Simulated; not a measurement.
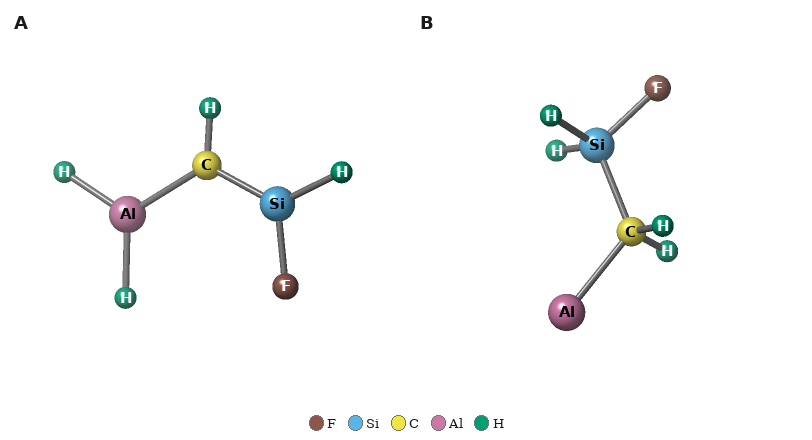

2 stationary structures of one formula. Geometries: PBE0-D4/def2-TZVP. Electronic energies: RHF-CCSD(T) (frozen core)/def2-TZVPP, without zero-point energy. No frequency run is at hand to confirm each as a minimum. Each is one conformer, not always the lowest.

Which is lowest in energy, and by how much?

B is lowest (Cs); A lies 1.090 eV above it (Cs).

Give E(B) − E(A) in eV at these levels too: PBE0-D4/def2-TZVP; PBE0-D4/def2-TZVPP; RHF-CCSD(T) (frozen core)/def2-TZVPP; r2SCAN-D4/def2-TZVPP; B3LYP-D4/def2-TZVPP; PBE-D4/def2-TZVPP; ωB97M-V/def2-TZVPP.

| level | E(B) − E(A) (eV) |
| --- | --- |
| PBE0-D4/def2-TZVP | −1.099 |
| PBE0-D4/def2-TZVPP | −1.103 |
| RHF-CCSD(T) (frozen core)/def2-TZVPP | −1.090 |
| r2SCAN-D4/def2-TZVPP | −0.878 |
| B3LYP-D4/def2-TZVPP | −1.043 |
| PBE-D4/def2-TZVPP | −1.018 |
| ωB97M-V/def2-TZVPP | −1.104 |

Cost: 14 timed runs behind this (inputs of 8 atoms) needed 0.95 to 40 s of wall time each (median 1.8 s), on 2 threads of AMD EPYC 9R45. The hosts were shared with other jobs. The program was a development build.
